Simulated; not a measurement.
# YScB2O6: a trial structure relaxed

Aim: relax YScB2O6 from this start, Cs2AgAuCl6 type (I4/mmm, No. 139), and see where it ends.

Program: an electronic-structure code. Level of theory: DFT PBE, scalar-relativistic, plane waves, PAW. These are calculated values, not measurements.

1 further run of the same task is left out (set aside as unsound or not needed).

## 1. The structure to begin with

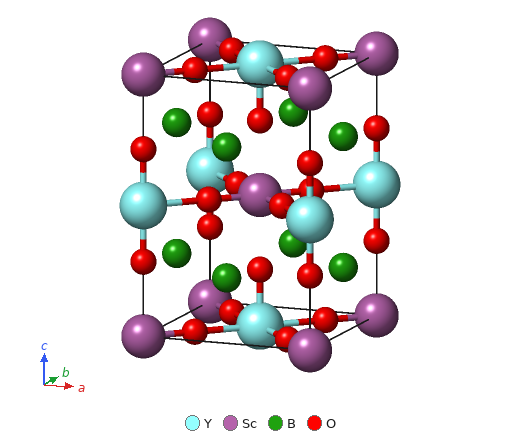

The starting structure, seen slightly off an axis (yttrium light teal, scandium pink, boron green, oxygen red). Atoms on the faces are drawn again on the opposite ones. The cell drawn here is the conventional one.

Structure file:

```cif
data_structure
_symmetry_space_group_name_H-M 'I4/mmm'
_symmetry_Int_Tables_number 139
_cell_length_a 5.3661
_cell_length_b 5.3661
_cell_length_c 8.0055
_cell_angle_alpha 90.000
_cell_angle_beta 90.000
_cell_angle_gamma 90.000
_cell_volume 230.52
loop_
_atom_site_label
_atom_site_type_symbol
_atom_site_symmetry_multiplicity
_atom_site_Wyckoff_symbol
_atom_site_fract_x
_atom_site_fract_y
_atom_site_fract_z
_atom_site_occupancy
Y1 Y 2 b 0.50000 0.50000 0.00000 1
Sc1 Sc 2 a 0.00000 0.00000 0.00000 1
B1 B 4 d 0.00000 0.50000 0.25000 1
O1 O 4 e 0.00000 0.00000 0.28500 1
O2 O 8 h 0.22000 0.22000 0.00000 1
```

## 2. Quick check of gap, pressure and forces

The input, input.yaml:

```yaml
crystal:
  lattice:
    - [-2.6830440472, 2.6830440472, 4.0027527045]
    - [2.6830440472, -2.6830440472, 4.0027527045]
    - [2.6830440472, 2.6830440472, -4.0027527045]
  atoms:
    - { symbol: "Y", position: [0.5, 0.5, 0.0] }
    - { symbol: Sc, position: [0.0, 0.0, 0.0] }
    - { symbol: B, position: [0.75, 0.25, 0.5] }
    - { symbol: B, position: [0.25, 0.75, 0.5] }
    - { symbol: O, position: [0.285, 0.285, 0.0] }
    - { symbol: O, position: [0.715, 0.715, 0.0] }
    - { symbol: O, position: [0.22, 0.22, 0.44] }
    - { symbol: O, position: [0.22, 0.78, 0.0] }
    - { symbol: O, position: [0.78, 0.78, 0.56] }
    - { symbol: O, position: [0.78, 0.22, 0.0] }
basis:
  ecutwfc: 420
kpoints:
  mp_grid: { grid: [6, 6, 6] }
hamiltonian:
  xc: pbe
scf:
  occupations: { method: gaussian, width: 0.1 }
  lower_state_search: "off"
output:
  forces: true
  stress: true
  eigenvalues: true
```

The run is started by

```sh
$ dft run input.yaml --threads 1 --pin off --max-ram 2560MiB --backend cpu --events-out ev --progress --plain --runs-dir out
```

The program printed, shortened:

```text
[...]
SCF converged after 8 iterations
Free energy (F): -9679.182158 eV
[...]
E sigma→0 (E₀):  -9679.166735 eV
Entropy (-TS):   -0.030845 eV (-3.084 meV/atom)
Fermi energy:    6.290059 eV
[...]
--- Forces (eV/Å), atoms counted from 1 ---
  atom   1  Y     -0.00000000    -0.00000000     0.00000000
  atom   2  Sc     0.00000000     0.00000000     0.00000000
  atom   3  B      0.00000000     0.00000000     0.00000000
  atom   4  B     -0.00000000     0.00000000     0.00000000
  atom   5  O      0.00000000     0.00000000    -7.63648677
  atom   6  O      0.00000000     0.00000000     7.63648677
  atom   7  O      5.89943036     5.89943036    -0.00000000
  atom   8  O     -5.89943036     5.89943036     0.00000000
[...]
--- Stress (GPa, compression-positive) ---
       54.468240      -0.000000       0.000000
       -0.000000      54.468240       0.000000
        0.000000       0.000000      39.119264
  P = ⅓ Tr σ = 49.3519 GPa (493.519 kbar)
--- Band table (eV; the first three rows and the last of 30) ---
[...]
```

Wall time 10 s (1 thread of Arm Neoverse V1, shared host); peak memory 0.44 GiB.

From the probe: pressure 49.4 GPa, largest force 8.34 eV/Å, gap on this mesh none (metal). With stress or forces this large, a rough relaxation on a coarse mesh goes ahead of the careful one.

[end of part 1 of 3]
